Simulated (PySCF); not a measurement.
C4H10F2Si (SMILES CC[Si](F)(F)CC)

```yaml
atoms:
  - { symbol: Si, position_ang: [-0.2981, -0.0094, -0.1988] }
  - { symbol: C, position_ang: [-0.3942, -0.0356, 1.6540] }
  - { symbol: C, position_ang: [-1.8172, 0.1046, 2.1931] }
  - { symbol: H, position_ang: [0.2539, 0.7718, 2.0383] }
  - { symbol: H, position_ang: [0.0658, -0.9785, 1.9991] }
  - { symbol: H, position_ang: [-1.8381, 0.0875, 3.2932] }
  - { symbol: H, position_ang: [-2.2759, 1.0483, 1.8620] }
  - { symbol: H, position_ang: [-2.4593, -0.7137, 1.8340] }
  - { symbol: C, position_ang: [1.4024, -0.0517, -0.9404] }
  - { symbol: C, position_ang: [1.4212, -0.0379, -2.4680] }
  - { symbol: H, position_ang: [1.9153, -0.9481, -0.5486] }
  - { symbol: H, position_ang: [1.9608, 0.8106, -0.5342] }
  - { symbol: H, position_ang: [2.4488, -0.0579, -2.8611] }
  - { symbol: H, position_ang: [0.8884, -0.9080, -2.8810] }
  - { symbol: H, position_ang: [0.9299, 0.8639, -2.8639] }
  - { symbol: F, position_ang: [-1.0732, 1.3153, -0.7380] }
  - { symbol: F, position_ang: [-1.1592, -1.2618, -0.7794] }
```

Geometry: PBE0-D3(BJ)/def2-SVP.

Theory: PySCF 2.14.0, PBE0/pcSseg-1, SCF density, gas phase, non-relativistic.

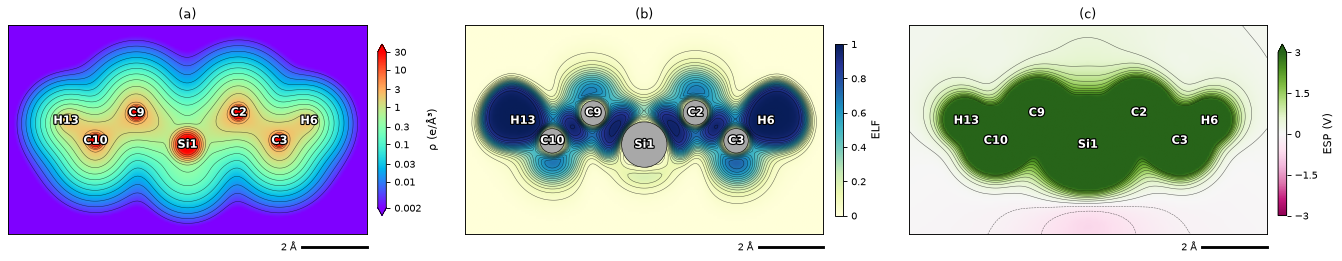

Figure 1. (a) electron density; (b) ELF; (c) molecular electrostatic potential on the plane of atoms C2, Si1 and C9. Grey discs cover the atomic cores in the ELF map.

What do the fields say about this system?

The plane passes through Si, C and H nuclei.
C–C (1.53 Å): ρ is about 1.6 e/Å³ halfway; the ELF peaks at about 0.95 between the atoms: a shared electron pair.
C–Si (1.86 Å): the density is about 1 e/Å³ at the midpoint; the ELF peaks at about 0.95 between the atoms; localised, covalent bonding.
C–H (1.10 Å): ρ is about 1.9 e/Å³ halfway; the ELF climbs to about 1 towards the hydrogen, as it does in any bond to H; an ordinary covalent bond to hydrogen.
In this plane, outside the dense part of the molecule, the potential is most negative (−0.7 V) near F16, which lies off the plane.

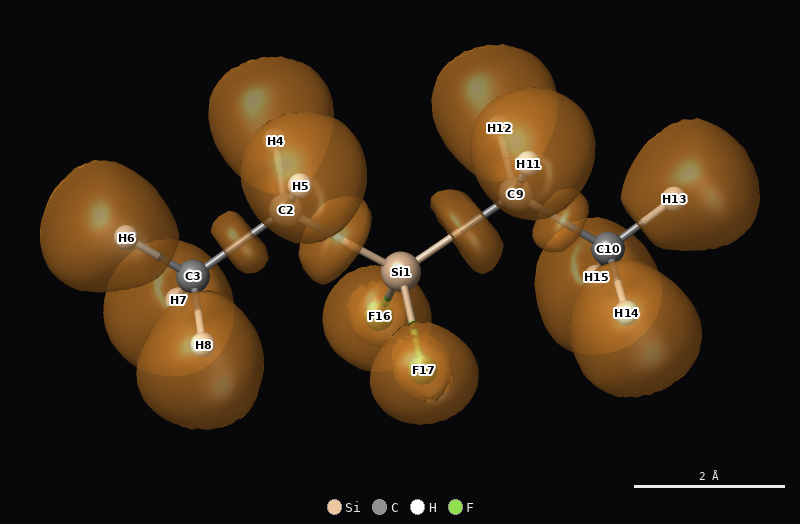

Figure 2. Isosurface of the electron localisation function at 0.8 (orange), seen at a tilt. Only the valence region is drawn (cores and ρ < 0.01 e/Å³ removed).

Identify the bonds, lone pairs and shells in this picture.

The surface consists of two regions between bonded C–C atoms (shared pairs), two regions between bonded C–Si atoms (shared pairs), ten regions around hydrogen nuclei and two regions wrapped around F (its lone pairs, merged into a ring or cap).


 Si–F (1.63 Å): the ELF peaks at about 0.85 in the valence shell of F, 0.6 Å from its nucleus, and is about 0.50 at the midpoint.

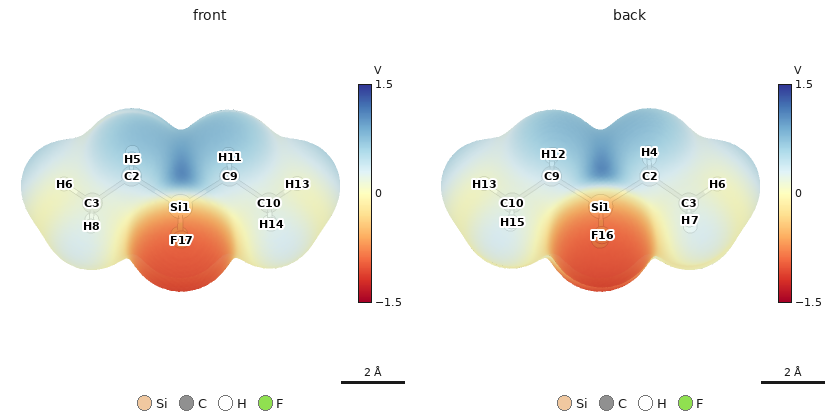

Figure 3. The molecular electrostatic potential painted on the density surface at 0.001 e/bohr³, seen from the front and from behind; the colour scale runs from red (negative) to blue (positive).

Which sites attract a positive test charge, and which a negative one?

A positive charge is drawn to the negative regions and a negative charge to the positive ones. The most negative region (about −1.1 V, or −25 kcal/mol for a unit charge) lies over F16 and F17, the most positive (about +1.0 V, or +23 kcal/mol for a unit charge) over Si1.

Cost: the PBE0/pcSseg-1 NMR shielding run behind this (17 atoms in its input) took 46 s of wall time on one thread of Intel Xeon at 2.7 GHz, with a peak memory of 1.1 GiB. The host was shared, so the time is rough.
